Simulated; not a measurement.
## Single-point calculation of Be3SbAs

- system: Be3SbAs (Pm-3m, 5 atoms in the cell)
- method: DFT LDA, scalar-relativistic, plane waves, PAW, no spin polarisation

Figures and captions count atoms from 1; the log counts them from 0 in places.

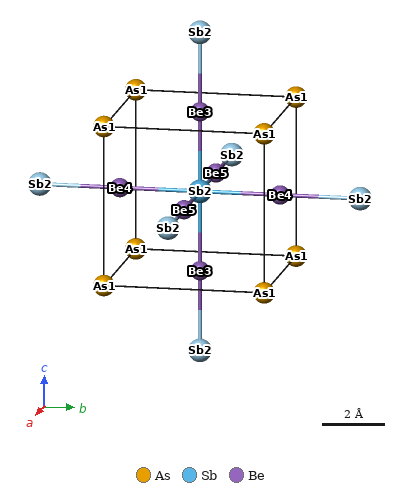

Figure 1. The structure (ball-and-stick view of the cell of the calculation, seen slightly off an axis; neighbours outside the cell are drawn fainter; atoms are numbered from 1 in the order of the input).

## Input
```yaml
crystal:
  lattice:
    - [5.3, 0.0, 0.0]
    - [0.0, 5.3, 0.0]
    - [0.0, 0.0, 5.3]
  atoms:
    - { symbol: As, position: [0.0, 0.0, 0.0] }
    - { symbol: Sb, position: [0.5, 0.5, 0.5] }
    - { symbol: Be, position: [0.5, 0.5, 0.0] }
    - { symbol: Be, position: [0.5, 0.0, 0.5] }
    - { symbol: Be, position: [0.0, 0.5, 0.5] }
basis:
  ecutwfc: 420
kpoints:
  mp_grid: { grid: [4, 4, 4] }
hamiltonian:
  xc: lda
scf:
  occupations: { method: gaussian, width: 0.05 }
output:
  forces: true
  stress: true
  eigenvalues: true
```

Launch command:
```bash
dft run input.yaml --threads 1 --pin off --max-ram 1228MiB --backend cpu --events-out ev --progress --plain --runs-dir out
```

## What the program printed
```
Engine: dft, x86_64-unknown-linux-gnu
Pseudopotentials: kind: paw
Pseudopotential: As, paw, valence charge 15, recommended cutoff 420 eV (normal), As.paw
Pseudopotential: Sb, paw, valence charge 15, recommended cutoff 420 eV (normal), Sb.paw
Pseudopotential: Be, paw, valence charge 2, recommended cutoff 420 eV (normal), Be.paw
Functional definition: SPW92
  exchange = slater_x
  correlation = pw_c
Crystal: 5 atoms, lattice volume = 148.877 Å³
Basis set: ecut = 420 eV, 2945 PW (Γ)
Bands: 23, of which v1, the nominal top of the filled ones, is band 18 counted from 1 (17 counted from 0)
Symmetry: 48 space group operations
Space group: Pm-3m (ITA 221), of the structure as read, at distance tolerance 5.3e-5 Å
k-points: 10 of 64
Non-local potential: As, projectors of the file, l = 0: 2, l = 1: 2, l = 2: 3, l = 3: 1
Non-local potential: Sb, projectors of the file, l = 0: 2, l = 1: 2, l = 2: 2, l = 3: 2
Non-local potential: Be, projectors of the file, l = 0: 2, l = 1: 2, l = 2: 1
PAW form: soft (Blöchl's): semilocal exchange-correlation on the pseudo side does not see the compensation charge
PAW frozen core: As, regenerated for the run's functional, and the local potential with it (the file was generated under x = pbe(κ = 0.804, μ = 0.2195149727645171), c = pbe(β = 0.06672455060314922))
PAW frozen core: Sb, regenerated for the run's functional, and the local potential with it (the file was generated under x = pbe(κ = 0.804, μ = 0.2195149727645171), c = pbe(β = 0.06672455060314922))
PAW frozen core: Be, regenerated for the run's functional, and the local potential with it (the file was generated under x = pbe(κ = 0.804, μ = 0.2195149727645171), c = pbe(β = 0.06672455060314922))
PAW one-centre angular grid: As, 590 points (default); XC on 64 Gauss nodes
PAW one-centre angular grid: Sb, 590 points (default); XC on 64 Gauss nodes
PAW one-centre angular grid: Be, 110 points (default); XC on 64 Gauss nodes
Initial density: superposition of atomic densities (neutral atoms: chi_scale 0, normalization atom), corrected by the library's trained network
Initial wavefunctions: pseudopotential atomic-orbital guess
Functional: x = slater, c = lda
SCF iter   1: F=—  HF=-11365.241058 eV  |F-HF|=—  |Δ(HF+E_count)|=         —  Δρ=4.60e-3  dr2=3.96e-2  ethr=1.77e-3  ⟨swp⟩=7.1  Hψ=1227  notcnv=0
preconditioner: auto → Resta (q_TF=auto, 2.153 Å⁻¹)  ε∞=5.8  [insulator: Δε(μ)=0.070 eV  Ē_g=5.570 eV  σ=0.050 eV  W_gap=0.60  n_scr=26 (ndim 8)  ℏωp=12.2 eV  f_vac=0.000  D(μ)=12.64/eV (n_scr^D=146)  ε∞_Penn≈5.8]
SCF iter   2: F=—  HF=-11365.234353 eV  |F-HF|=—  |Δ(HF+E_count)|=   6.71e-3  Δρ=2.39e-3  dr2=7.33e-3  ethr=1.10e-4  ⟨swp⟩=1.5  Hψ=315  notcnv=0  defer=1
SCF iter   3: F=—  HF=-11365.232362 eV  |F-HF|=—  |Δ(HF+E_count)|=   1.99e-3  Δρ=5.03e-4  dr2=6.72e-4  ethr=2.04e-5  ⟨swp⟩=2.1  Hψ=334  notcnv=0  defer=1
SCF iter   4: F=—  HF=-11365.232287 eV  |F-HF|=—  |Δ(HF+E_count)|=   7.50e-5  Δρ=1.43e-4  dr2=4.79e-5  ethr=1.87e-6  ⟨swp⟩=2.0  Hψ=294  notcnv=0  defer=1
SCF iter   5: F=—  HF=-11365.232286 eV  |F-HF|=—  |Δ(HF+E_count)|=   9.08e-7  Δρ=4.26e-5  dr2=3.46e-6  ethr=1.33e-7  ⟨swp⟩=2.1  Hψ=286  notcnv=0  defer=1
SCF iter   6: F=—  HF=-11365.232285 eV  |F-HF|=—  |Δ(HF+E_count)|=   9.62e-7  Δρ=1.54e-5  dr2=1.24e-6  ethr=9.60e-9  ⟨swp⟩=2.0  Hψ=409  notcnv=0  defer=1
SCF iter   7: F=—  HF=-11365.232285 eV  |F-HF|=—  |Δ(HF+E_count)|=   1.77e-7  Δρ=7.93e-6  dr2=2.09e-7  ethr=3.46e-9  ⟨swp⟩=2.0  Hψ=367  notcnv=0  defer=1
SCF iter   8: F=-11365.232285 eV  HF=-11365.232285 eV  |F-HF|=5.35e-10  |Δ(HF+E_count)|=   3.21e-8  Δρ=6.88e-7  dr2=8.80e-10  ethr=2.78e-10  ⟨swp⟩=6.7  Hψ=979  notcnv=0
SCF 1 converged in 8 iterations: F = -11365.232285 eV  dr2 = 8.80e-10
  greatest PAW one-centre occupation: 0.999 electrons in one spin orbital (limit 2), on the As atom at site 0 (counted from 0), in its partial waves of l = 2
```

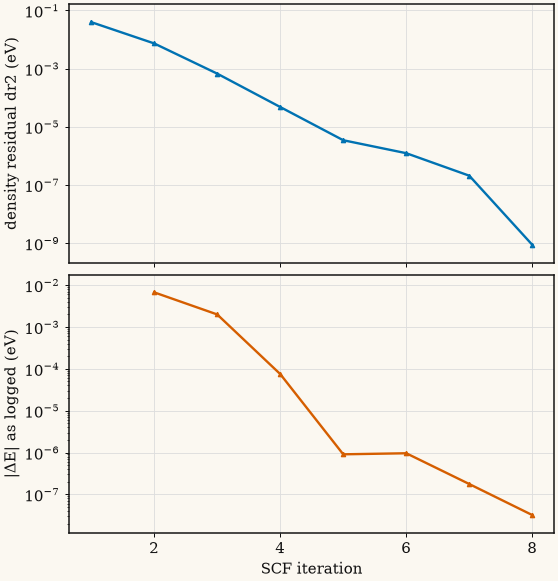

Figure 2. Convergence of the self-consistent field: density residual dr2 and size of the energy change against the SCF iteration. The residual falls at every step.

```
SCF converged after 8 iterations
Free energy (F): -11365.232285 eV
Harris-Foulkes:  -11365.232285 eV  (|F-HF|=5.35e-10)
Internal energy: -11365.214243 eV  (E = F + TS)
E sigma→0 (E₀):  -11365.223264 eV
Entropy (-TS):   -0.018042 eV (-3.608 meV/atom)
Fermi energy:    2.681968 eV
--- Per-component energies (eV) ---
  E_band       = -605.495818
  E_kinetic    = 342.234615
  E_local      = -4559.288112  (includes V_loc(G=0)·N_el)
  E_nonlocal   = -284.583577
  E_hartree    = 2194.157524
  E_xc         = -259.705969
  E_vxc        = -219.085302  (∫ρ·V_xc dr)
  E_paw        = -6344.928301  (= ΣΔE_a)
  E_vpaw       = -273.087628  (= ΣTr[D̂ρ^β])
  E_aug_tail   = 0.000006  (compensation charges beyond the density's cutoff)
  E_ewald      = -2455.825343
  E_core_change = 2.724915  (= ΣΔE_core)
  E_smearing   = -0.018042  (= −TS)
  E_closure    = 0.000000  (closes the sum)
  Σ components = -11365.232285   (vs F -11365.232285, Δ=0.00e0)
--- Forces (eV/Å), atoms counted from 1 ---
  atom   1  As    -0.00000000    -0.00000000     0.00000000
  atom   2  Sb     0.00000000    -0.00000000    -0.00000000
  atom   3  Be    -0.00000000    -0.00000000     0.00000000
  atom   4  Be    -0.00000000    -0.00000000    -0.00000000
  atom   5  Be     0.00000000    -0.00000000     0.00000000
  max |Σ_I F_I| component: 1.01e-28 eV/Å
--- Stress (GPa, compression-positive) ---
      -10.741392       0.000000       0.000000
        0.000000     -10.741392       0.000000
        0.000000       0.000000     -10.741392
  P = ⅓ Tr σ = -10.7414 GPa (-107.414 kbar)
--- Band table (eV; the first three rows and the last of 10) ---
  k-point 0: bands = ["-32.3221", "-32.3221", "-32.3221", "-32.3219", "-32.3219", "-26.2282", "-26.2282", "-26.1998", "-26.1998", "-26.1998", "-7.4124", "-6.1680", "-0.5194", "-0.5194", "-0.5194", "1.8325", "1.8325", "2.4460", "2.8217", "2.8217", "2.8217", "5.7403", "5.7403"]
  k-point 1: bands = ["-32.3221", "-32.3221", "-32.3221", "-32.3219", "-32.3219", "-26.2284", "-26.2282", "-26.1999", "-26.1999", "-26.1998", "-7.3118", "-6.2506", "-1.0987", "-0.3933", "-0.3933", "1.3740", "1.9446", "2.6445", "2.6445", "3.1691", "4.2450", "5.1772", "5.4097"]
  k-point 2: bands = ["-32.3221", "-32.3221", "-32.3221", "-32.3219", "-32.3219", "-26.2286", "-26.2282", "-26.1999", "-26.1999", "-26.1998", "-7.1853", "-6.3618", "-1.4595", "-0.2454", "-0.2454", "0.9285", "2.0779", "2.4028", "2.4028", "4.4626", "4.7132", "5.5915", "5.6385"]
  k-point 9: bands = ["-32.3221", "-32.3221", "-32.3221", "-32.3219", "-32.3219", "-26.2287", "-26.2287", "-26.2000", "-26.2000", "-26.2000", "-7.0169", "-6.2350", "-1.2914", "-1.2914", "-1.2914", "1.1188", "1.1188", "1.1188", "5.5014", "5.5014", "5.6689", "5.6689", "5.6689"]
```

## Summary

```csv
quantity,value
outcome,converged
space group (tolerance 0.01 Å),Pm-3m (221)
electrons treated,36
free energy,−11365.2323 eV
Fermi energy,2.682 eV
gap on the k-point mesh,none (metallic)
pressure,−10.74 GPa
largest force (length of the vector),under 0.001 eV/Å
hardware,"1 thread of Intel Xeon (Granite Rapids), 64 GiB of memory available, shared host"
wall time,1.4 s
peak memory,0.54 GiB
```

## Notes

The cell is under a tension of 10.7 GPa at this level, so it is not at its equilibrium volume.
